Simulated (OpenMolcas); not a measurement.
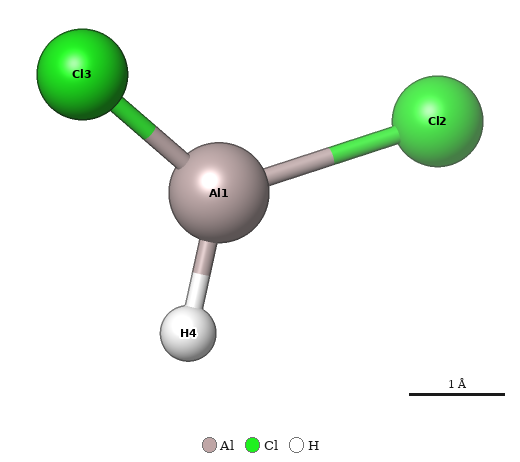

The structure (ball-and-stick view, seen at a tilt; atoms are numbered from 1 in the order of the input). Sticks mark near contacts. Bond lengths as drawn: Al–Cl 2.02 to 2.53 Å and Al–H 1.52 Å.

# Run report: AlHCl$_{2}$, single-point calculation

- system: AlHCl$_{2}$, SMILES [H][Al]([Cl])[Cl]
- method: HF/STO-3G, UHF (OpenMolcas 26.06)

A bond length was changed on purpose from its optimised value.

Input file
```
&GATEWAY
  BasLib=$CurrDir
  Coord
  4
  angstrom
  Al      -0.552669      -0.055174      -0.004095
  Cl       1.971850      -0.182600       0.014280
  Cl      -1.600599       1.675376      -0.019505
  H       -1.333329      -1.361144      -0.001695
  Basis=STO-3G
  Group=NoSym

&SEWARD

&SCF
  UHF
  Scramble=0.25
  PrOrbitals=1 1
```

Hardware: 1 thread of Arm Neoverse V1, 24 GiB of memory available, shared host.

Run as:
```bash
export MOLCAS_MEM=1860
pymolcas step1.inp > step1.log
```

Log
```
--- Start Module: gateway ---

                                              &GATEWAY

                       available to each process: 1.9 GB of memory, 1 thread

 Basis Set     1 Label: AL.STO-3G
 Basis set is read from library:.
 basistype.tbl is not found

 Basis Set     2 Label: CL.STO-3G
 Basis set is read from library:.
 basistype.tbl is not found

 Basis Set     3 Label: H.STO-3G
 Basis set is read from library:.
 basistype.tbl is not found

++    Symmetry information:
      ---------------------

                    Character Table for C1

                             E
                    a        1  x, y, xy, Rz, z, xz, Ry, yz, Rx, I
--

++    Basis set information:
      ----------------------

      Basis set label: AL.STO-3G.........

      Electronic valence basis set:
      ------------------
      Associated Effective Charge  13.000000 au
      Associated Actual Charge     13.000000 au
      Nuclear Model: Point charge

      Shell  nPrim  nBasis  Cartesian Spherical Contaminant
         s       9       3        X
         p       6       2        X

      Basis set label: CL.STO-3G.........

      Electronic valence basis set:
      ------------------
      Associated Effective Charge  17.000000 au
      Associated Actual Charge     17.000000 au
      Nuclear Model: Point charge

      Shell  nPrim  nBasis  Cartesian Spherical Contaminant
         s       9       3        X
         p       6       2        X

      Basis set label: H.STO-3G.........

      Electronic valence basis set:
      ------------------
      Associated Effective Charge   1.000000 au
      Associated Actual Charge      1.000000 au
      Nuclear Model: Point charge

      Shell  nPrim  nBasis  Cartesian Spherical Contaminant
         s       3       1        X
--

++    Molecular structure info:
      -------------------------

                    ************************************************
                    **** Cartesian Coordinates / bohr, angstrom ****
                    ************************************************

     Center  Label                x              y              z                     x              y              z
        1      AL1             -1.044393      -0.104264      -0.007738             -0.552669      -0.055174      -0.004095
        2      CL2              3.726256      -0.345064       0.026985              1.971850      -0.182600       0.014280
        3      CL3             -3.024694       3.166002      -0.036859             -1.600599       1.675376      -0.019505
        4      H4              -2.519627      -2.572189      -0.003203             -1.333329      -1.361144      -0.001695

                    ***************************************
                    *    InterNuclear Distances / bohr    *
                    ***************************************

               1 AL1           2 CL2           3 CL3           4 H4
    1 AL1      0.000000
    2 CL2      4.776849        0.000000
    3 CL3      3.823228        7.609664        0.000000
    4 H4       2.875238        6.631143        5.760474        0.000000

                    *******************************************
                    *    InterNuclear Distances / angstrom    *
                    *******************************************

               1 AL1           2 CL2           3 CL3           4 H4
    1 AL1      0.000000
    2 CL2      2.527800        0.000000
    3 CL3      2.023165        4.026861        0.000000
    4 H4       1.521510        3.509050        3.048312        0.000000
--

            Nuclear Potential Energy            152.08355218 au

--- Stop Module: gateway /rc=_RC_ALL_IS_WELL_ ---

--- Start Module: seward ---

                                              &SEWARD

                       available to each process: 1.9 GB of memory, 1 thread

               SEWARD will generate:
                  Multipole Moment integrals up to order  2
                  Kinetic Energy integrals
                  Nuclear Attraction integrals (point charge)
                  One-Electron Hamiltonian integrals
                  Velocity integrals
                  Orbital angular momentum around ( -0.0632   0.9521  -0.0057 )
                  Velocity quadrupole around ( -0.0632   0.9521  -0.0057 )
                  Two-Electron Repulsion integrals

                   Integrals are discarded if absolute value <: 1.00E-14
                   Integral cutoff threshold is set to       <: 1.00E-16

            Nuclear Potential Energy            152.08355218 au

      Basis set specifications :
      Symmetry species         a
      Basis functions           28

--- Stop Module: seward /rc=_RC_ALL_IS_WELL_ ---

--- Start Module: scf ---

                                                &SCF

                       available to each process: 1.9 GB of memory, 1 thread

++    Input section:
      --------------

      Header of the integral files:

      Cartesian coordinates in angstrom:
      -----------------------------------------------------
      No.  Label        X            Y            Z
      -----------------------------------------------------
       1   AL1       -0.55266900  -0.05517400  -0.00409500
       2   CL2        1.97185000  -0.18260000   0.01428000
       3   CL3       -1.60059900   1.67537600  -0.01950500
       4   H4        -1.33332900  -1.36114400  -0.00169500
      -----------------------------------------------------
      Nuclear repulsion energy =  152.08355218
--

++    Orbital specifications:
      -----------------------

      Symmetry species               1
                                     a
      Frozen orbitals                0
      Occupied orbitals alpha       24
      Occupied orbitals beta        24
      Secondary orbitals alpha       4
      Secondary orbitals beta        4
      Deleted orbitals               0
      Total number of orbitals      28
      Number of basis functions     28
--

      Molecular charge                           0.000

++    Optimization specifications:
      ----------------------------

      SCF Algorithm: Conventional USCF
      D(i)-D(i-1) density differences are used
      Number of density matrices in core                 5
      Maximum number of NDDO SCF iterations            400
      Maximum number of HF SCF iterations              400
      Threshold for SCF energy change             1.00E-09
      Threshold for density matrix                1.00E-04
      Threshold for Fock matrix                   1.50E-04
      Threshold for linear dependence             1.00E-09
      Threshold at which DIIS is turned on        1.50E-01
      Maximum depth in the DIIS procedure                5
      Maximum depth in the BFGS Hessian update          30
      Threshold at which QNR/C2DIIS is turned on  7.50E-02
      Threshold for Norm(delta) (QNR/C2DIIS)      1.00E-03
      All orbitals punched on: UHFORB
--

      Input vectors read from INPORB
      Orbital file label: *Guess orbitals
      Start orbitals are scrambled in order to introduce symmetry breaking

++ Convergence information
                               UHF SCF        iterations: Energy and convergence statistics

Iter     Tot. SCF        One-elec.       Two-elec.     Energy      Max Dij or  Max Fij      DNorm      TNorm      AccCon     Time
         Energy          Energy          Energy        Change      Delta Norm                                                in Sec.

 The total and one-electron energies are shifted by a value of      1000. a.u.

   1  -148.721123641  -899.371028519   598.566352695   0.00E+00    7.68E-01*   1.11E-01*    1.11E+01   1.38E+02   None         0.
   2  -147.133727845  -897.731954757   598.514674728   1.59E+00*   3.65E-01*   3.24E-01*    6.21E+00   1.38E+02   EDIIS        0.
   3  -148.871698145  -899.518233942   598.562983615  -1.74E+00*   6.89E-02*   2.18E-02*    1.57E+00   1.38E+02   EDIIS        0.
   4  -148.875147747  -899.429637269   598.470937338  -3.45E-03*   2.43E-02*   1.00E-02*    2.44E-01   1.38E+02   c2DIIS       0.
   5  -148.875842618  -899.436393936   598.476999135  -6.95E-04*   2.43E-02*   3.77E-03*    8.60E-02   1.38E+02   QNRc2DIIS    0.
   6  -148.875989549  -899.433269781   598.473728048  -1.47E-04*   5.16E-02*   2.77E-03*    4.78E-02   1.38E+02   QNRc2DIIS    0.
   7  -148.876127637  -899.433198662   598.473518843  -1.38E-04*   1.02E-02*   1.03E-03*    9.78E-02   1.38E+02   QNRc2DIIS    0.
   8  -148.876141576  -899.432870939   598.473177180  -1.39E-05*   1.68E-02*   8.54E-04*    1.76E-02   1.38E+02   QNRc2DIIS    0.
   9  -148.876155039  -899.433624319   598.473917097  -1.35E-05*   7.75E-04    9.96E-05     3.01E-02   1.38E+02   QNRc2DIIS    0.
  10  -148.876155189  -899.433552952   598.473845579  -1.50E-07*   1.31E-03*   6.84E-05     1.41E-03   1.38E+02   QNRc2DIIS    0.
  11  -148.876155311  -899.433421233   598.473713739  -1.22E-07*   3.63E-04    2.21E-05     2.26E-03   1.38E+02   QNRc2DIIS    0.
  12  -148.876155320  -899.433453320   598.473745816  -9.75E-09*   4.27E-05    3.58E-06     6.37E-04   1.38E+02   QNRc2DIIS    0.
  13  -148.876155321  -899.433445191   598.473737687  -2.62E-10    2.33E-05    1.55E-06     8.36E-05   1.38E+02   QNRc2DIIS    0.

       Convergence after  13 Iterations
--

 *****************************************************************************************************************************
 *                                             SCF/KS-DFT Program, Final results                                             *
 *                                                       Final Results                                                       *
 *****************************************************************************************************************************

::    Total SCF energy                              -1148.8761553207
      One-electron energy                           -1899.4334451908
      Two-electron energy                             598.4737376868
      Nuclear repulsion energy                        152.0835521833
      Kinetic energy (interpolated)                  1129.7894593988
      Virial theorem                                    1.0168940290
      Total spin, S(S+1)                                0.0000000000
      Total spin, S                                     0.0000000000
      Max non-diagonal density matrix element           0.0000123268
      Max non-diagonal Fock matrix element              0.0000016803

      All orbitals with orbital energies smaller than  E(LUMO)+0.5 are printed

++    Molecular orbitals:
      -------------------

      Title: UHF orbitals (alpha)

      Molecular orbitals for symmetry species 1: a

          Orbital            1         2         3         4         5         6         7         8         9        10
          Energy         -103.6601 -103.5398  -57.9730  -10.3539  -10.2408   -7.7972   -7.7927   -7.7923   -7.6836   -7.6802
          Occ. No.          1.0000    1.0000    1.0000    1.0000    1.0000    1.0000    1.0000    1.0000    1.0000    1.0000

          Orbital           11        12        13        14        15        16        17        18        19        20
          Energy           -7.6801   -4.8874   -3.1158   -3.1145   -3.1133   -1.0267   -0.9116   -0.5579   -0.4548   -0.4269
          Occ. No.          1.0000    1.0000    1.0000    1.0000    1.0000    1.0000    1.0000    1.0000    1.0000    1.0000

          Orbital           21        22        23        24        25        26        27        28
          Energy           -0.4235   -0.3494   -0.3348   -0.3327    0.1807    0.2308    0.4616    0.5813
          Occ. No.          1.0000    1.0000    1.0000    1.0000    0.0000    0.0000    0.0000    0.0000

--

      All orbitals with orbital energies smaller than  E(LUMO)+0.5 are printed

++    Molecular orbitals:
      -------------------

      Title: UHF orbitals (beta)

      Molecular orbitals for symmetry species 1: a

          Orbital            1         2         3         4         5         6         7         8         9        10
          Energy         -103.6601 -103.5398  -57.9730  -10.3539  -10.2408   -7.7972   -7.7927   -7.7923   -7.6836   -7.6802
          Occ. No.          1.0000    1.0000    1.0000    1.0000    1.0000    1.0000    1.0000    1.0000    1.0000    1.0000

          Orbital           11        12        13        14        15        16        17        18        19        20
          Energy           -7.6801   -4.8874   -3.1158   -3.1145   -3.1133   -1.0267   -0.9116   -0.5579   -0.4548   -0.4269
          Occ. No.          1.0000    1.0000    1.0000    1.0000    1.0000    1.0000    1.0000    1.0000    1.0000    1.0000

          Orbital           21        22        23        24        25        26        27        28
          Energy           -0.4235   -0.3494   -0.3348   -0.3327    0.1807    0.2308    0.4616    0.5813
          Occ. No.          1.0000    1.0000    1.0000    1.0000    0.0000    0.0000    0.0000    0.0000

--

++    Molecular charges:
      ------------------

      Mulliken charges per centre and basis function type
      ---------------------------------------------------

                            AL1                     CL2                     CL3                     H4
                     alpha        beta       alpha        beta       alpha        beta       alpha        beta
      1s           2.4658      2.4658      2.9943      2.9943      2.9941      2.9941      0.5949      0.5949
      2px          1.1882      1.1882      1.7756      1.7756      1.9137      1.9137      0.0000      0.0000
      2pz          1.0419      1.0419      1.9918      1.9918      1.9663      1.9663      0.0000      0.0000
      2py          1.2346      1.2346      1.9949      1.9949      1.8439      1.8439      0.0000      0.0000
      Total        5.9304      5.9304      8.7566      8.7566      8.7181      8.7181      0.5949      0.5949
      Total             11.8609                 17.5133                 17.4361                  1.1897

      Charge            1.1391                 -0.5133                 -0.4361                 -0.1897

      Total electronic charge=   48.000000

      Total            charge=   -0.000000
--

++    Molecular orbitals:
      -------------------

      Title: Natural orbitals

      Molecular orbitals for symmetry species 1: a

          Orbital            1         2         3         4         5         6         7         8         9        10
          Energy         -103.6601 -103.5398  -57.9730  -10.3539  -10.2408   -7.7972   -7.7927   -7.7923   -7.6836   -7.6802
          Occ. No.          2.0000    2.0000    2.0000    2.0000    2.0000    2.0000    2.0000    2.0000    2.0000    2.0000

          Orbital           11        12        13        14        15        16        17        18        19        20
          Energy           -7.6801   -4.8872   -3.1152   -3.1121   -3.1125   -1.0111   -0.9013   -0.4531   -0.3885   -0.3342
          Occ. No.          2.0000    2.0000    2.0000    2.0000    2.0000    2.0000    2.0000    2.0000    2.0000    2.0000

          Orbital           21        22        23        24        25        26        27        28
          Energy           -0.3761   -0.4514   -0.4342   -0.4722    0.2272    0.4843    0.5120    0.2309
          Occ. No.          2.0000    2.0000    2.0000    2.0000    0.0000    0.0000    0.0000    0.0000

--

++    Molecular properties:
      ---------------------

      Charge (e):
                      =   -0.0000
      Dipole Moment (debye):
      Origin of the operator (angstrom)=   -0.0334    0.5038   -0.0030
                   X= -3.1092E+00               Y= -1.6016E+00               Z= -1.7671E-02           Total=  3.4975E+00
      Quadrupole Moment (debye*angstrom):
      Origin of the operator (angstrom)=   -0.0334    0.5038   -0.0030
                  XX= -4.7208E+01              XY=  6.2929E+00              XZ= -1.4341E-01              YY= -3.8090E+01
                  YZ=  8.4408E-02              ZZ= -3.0504E+01
      In traceless form (debye*angstrom)
                  XX= -1.2911E+01              XY=  9.4394E+00              XZ= -2.1511E-01              YY=  7.6611E-01
                  YZ=  1.2661E-01              ZZ=  1.2145E+01
--

--- Stop Module: scf /rc=_RC_ALL_IS_WELL_ ---

.##################.
.# Happy landing! #.
.##################.

    Timing: Wall=1.61 User=1.24 System=0.36
```

Results in brief

| quantity | value |
| --- | --- |
| outcome | converged |
| total energy | −1148.876155 hartree |
| basis functions | 28 |
| HOMO | −9.05 eV |
| LUMO | 4.92 eV |
| dipole moment | 3.50 debye |
| wall time | 1.9 s |
| peak memory | 0.37 GiB |
